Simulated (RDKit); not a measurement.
# CH5PS (SMILES CSP): levels of theory compared

Wanted: a comparison of 3 runs (MMFF94, UFF, extended Hückel) of CH5PS. The job is set up through a Python script.

The results are computed with RDKit 2026.09.1.

2 further runs of the same task are left out: 2 set aside as unsound or not needed.

## 1. The system as given

The species is CH5PS (8 atoms), meant as a singlet with charge 0. SMILES: `CSP`. Geometry: relaxed at GFN2-xTB. This is one conformer, not always the lowest.

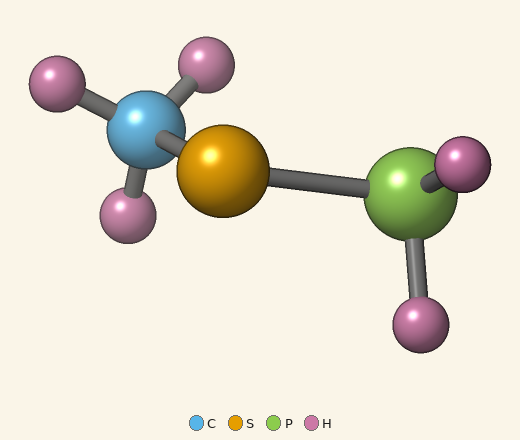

The structure, seen from a chosen angle (carbon blue, sulfur amber, phosphorus green, hydrogen pink).

## 2. The energy at MMFF94 (run 1)

mol.xyz

```xyz
8

C     -0.788560     1.048790    -0.432280
S      0.110740     0.301010     0.970720
P      1.062440    -1.286400    -0.006290
H     -1.696780     0.486770    -0.625290
H     -0.149300     1.059660    -1.308670
H     -1.034370     2.062070    -0.133420
H      2.111960    -1.341450     0.906770
H      0.383870    -2.330430     0.628460
```

ff.py

```python
# MMFF94 energy with RDKit
import json
import numpy as np
from rdkit import Chem
from rdkit.Chem import AllChem
from rdkit.Chem import rdDetermineBonds

molecule = Chem.MolFromXYZFile("mol.xyz")
rdDetermineBonds.DetermineBonds(molecule, charge=0)
print("perceived SMILES:", Chem.MolToSmiles(Chem.RemoveHs(molecule)))
symbols = [a.GetSymbol() for a in molecule.GetAtoms()]
start = molecule.GetConformer().GetPositions().copy()

props = AllChem.MMFFGetMoleculeProperties(molecule, mmffVariant="MMFF94")
ff = AllChem.MMFFGetMoleculeForceField(molecule, props)
e = ff.CalcEnergy()
g = np.array(ff.CalcGrad()).reshape(-1, 3)
print(f"MMFF94 energy {e:.5f} kcal/mol, gradient norm {np.linalg.norm(g):.4f} kcal/mol/angstrom")
print("atom  type  charge   gradient")
for i, a in enumerate(symbols):
    print(f"{a:<2}{i + 1:<3} {props.GetMMFFAtomType(i):4d} {props.GetMMFFPartialCharge(i):8.4f}  " + " ".join(f"{c:9.4f}" for c in g[i]))
names = ["Bond", "Angle", "StretchBend", "Oop", "Torsion", "VdW", "Ele"]
terms = []
for name in names:
    for other in names:
        getattr(props, f"SetMMFF{other}Term")(other == name)
    terms.append(AllChem.MMFFGetMoleculeForceField(molecule, props).CalcEnergy())
    print(f"{name:<12} {terms[-1]:11.5f} kcal/mol")
json.dump(dict(symbols=symbols, start=start.tolist(), energy=e, gradient=g.tolist(), charges_other=[props.GetMMFFPartialCharge(i) for i in range(len(symbols))], atom_types=[str(props.GetMMFFAtomType(i)) for i in range(len(symbols))], energy_term_names=names, energy_terms=terms), open("results.json", "w"))
```

Run with:

```bash
$ python ff.py
```

Log:

```text
perceived SMILES: CSP
MMFF94 energy 6.24363 kcal/mol, gradient norm 29.8292 kcal/mol/angstrom
atom  type  charge   gradient
C 1      1   0.2300    -3.2016   -1.6523  -17.1376
S 2     15  -0.3240     7.0426   -4.5569   11.3925
P 3     26  -0.0980    -5.0281    3.1296   -0.4728
H 4      5   0.0000     4.0888    2.0127    2.3016
H 5      5   0.0000    -0.4127   -3.7183    6.1643
H 6      5   0.0000     3.6640   -5.5877    2.8569
H 7     71   0.0960   -11.0316    3.9019   -3.3120
H 8     71   0.0960     4.8786    6.4710   -1.7931
Bond             0.37323 kcal/mol
Angle            1.02367 kcal/mol
StretchBend     -0.06586 kcal/mol
Oop              0.00000 kcal/mol
Torsion          1.02794 kcal/mol
VdW              1.06898 kcal/mol
Ele              2.81568 kcal/mol
```

It took 0.16 s on 1 thread of Arm Neoverse V2, shared host.

## 3. A single-point energy at UFF (run 2)

mol.xyz is that of step 2.

ff.py

```python
# UFF energy with RDKit
import json
import numpy as np
from rdkit import Chem
from rdkit.Chem import AllChem
from rdkit.Chem import rdDetermineBonds

m = Chem.MolFromXYZFile("mol.xyz")
rdDetermineBonds.DetermineBonds(m, charge=0)
print("perceived SMILES:", Chem.MolToSmiles(Chem.RemoveHs(m)))
symbols = [a.GetSymbol() for a in m.GetAtoms()]
start = m.GetConformer().GetPositions().copy()

ff = AllChem.UFFGetMoleculeForceField(m)
e = ff.CalcEnergy()
g = np.array(ff.CalcGrad()).reshape(-1, 3)
print(f"UFF energy {e:.5f} kcal/mol, gradient norm {np.linalg.norm(g):.4f} kcal/mol/angstrom")
json.dump(dict(symbols=symbols, start=start.tolist(), energy=e, gradient=g.tolist()), open("results.json", "w"))
```

Run with:

```bash
$ python ff.py
```

Log:

```text
perceived SMILES: CSP
UFF energy 6.68233 kcal/mol, gradient norm 96.7598 kcal/mol/angstrom
```

It took 0.16 s on 1 thread of Arm Neoverse V2, shared host.

## 4. The charge distribution at extended Hückel (run 3)

mol.xyz is that of step 3.

job.py

```python
# eht eht with RDKit
import json
import numpy as np
from rdkit import Chem
from rdkit.Chem import AllChem
from rdkit.Chem import rdDetermineBonds
from rdkit.Chem import rdEHTTools

molecule = Chem.MolFromXYZFile("mol.xyz")
symbols = [a.GetSymbol() for a in molecule.GetAtoms()]
start = molecule.GetConformer().GetPositions().copy()

ok, res = rdEHTTools.RunMol(molecule, keepOverlapAndHamiltonianMatrices=True)
if not ok:
    raise RuntimeError("the extended Hueckel run failed")
eps = np.array(res.GetOrbitalEnergies())
nel = res.numElectrons
homo = (nel + 1) // 2 - 1
print(f"{res.numOrbitals} orbitals, {nel} valence electrons, sum of one-electron energies {res.totalEnergy:.4f} eV")
for i in range(max(0, homo - 3), min(len(eps), homo + 6)):
    print(f"{i + 1:4d} {eps[i]:10.4f} eV", "(HOMO)" if i == homo else "(LUMO)" if i == homo + 1 else "")
q = np.array(res.GetAtomicCharges())
print("Mulliken charges:", " ".join(f"{a}{i + 1}={c:+.3f}" for i, (a, c) in enumerate(zip(symbols, q))))
op = res.GetReducedOverlapPopulationMatrix()
pairs = [(k, i, op[i * (i + 1) // 2 + k]) for i in range(len(symbols)) for k in range(i) if abs(op[i * (i + 1) // 2 + k]) > 0.1]
print("reduced overlap populations above 0.1")
for k, i, p in pairs:
    print(f"  {symbols[k]}{k + 1}-{symbols[i]}{i + 1} {p:7.3f}")
json.dump(dict(symbols=symbols, start=start.tolist(), energy=res.totalEnergy * 23.060548, homo=eps[homo], lumo=eps[homo + 1] if homo + 1 < len(eps) else None, orbital_energies=eps.round(4).tolist(), charges_mulliken=q.tolist(), bond_orders=[[k + 1, i + 1, round(p, 4)] for k, i, p in pairs], nel=nel), open("results.json", "w"))
```

Run with:

```bash
$ python job.py
```

Log:

```text
17 orbitals, 20 valence electrons, sum of one-electron energies -334.5194 eV
   7   -14.8463 eV
   8   -13.7230 eV
   9   -11.4162 eV
  10   -10.5233 eV (HOMO)
  11    -0.6673 eV (LUMO)
  12     3.6236 eV
  13     4.4699 eV
  14     5.5618 eV
  15     6.3840 eV
Mulliken charges: C1=-0.127 S2=+0.160 P3=-0.211 H4=+0.021 H5=+0.024 H6=+0.023 H7=+0.060 H8=+0.050
reduced overlap populations above 0.1
  C1-S2   0.638
  S2-P3   0.710
  C1-H4   0.796
  C1-H5   0.799
  C1-H6   0.796
  P3-H7   0.779
  P3-H8   0.768
```

Run time: 0.16 s. Hardware: 1 thread of Arm Neoverse V2, shared host.

Atomic charges (e):

| atom | Mulliken |
| --- | --- |
| C1 | -0.127 |
| S2 | +0.160 |
| P3 | -0.211 |
| H4 | +0.021 |
| H5 | +0.024 |
| H6 | +0.023 |
| H7 | +0.060 |
| H8 | +0.050 |

## 5. Overview of the runs

| run | level | task | energy (Eh) | largest force (eV/Å) | wall time |
| --- | --- | --- | --- | --- | --- |
| 1 | MMFF94 | energy | 0.009950 | 0.759 | 0.16 s |
| 2 | UFF | energy | 0.010649 | 2.625 | 0.16 s |
| 3 | extended Hückel | properties | -12.293359 | – | 0.16 s |

## 6. Outcome

```
                      quantity         value
run 3: sum of orbital energies  -12.29336 Eh
            run 3: HOMO energy     -10.52 eV
            run 3: LUMO energy      -0.67 eV
          run 3: HOMO–LUMO gap       9.86 eV
```

Force-field and semi-empirical energies have zeros of their own, so their totals don't compare. All runs together took 0.48 s, the longest 0.16 s.
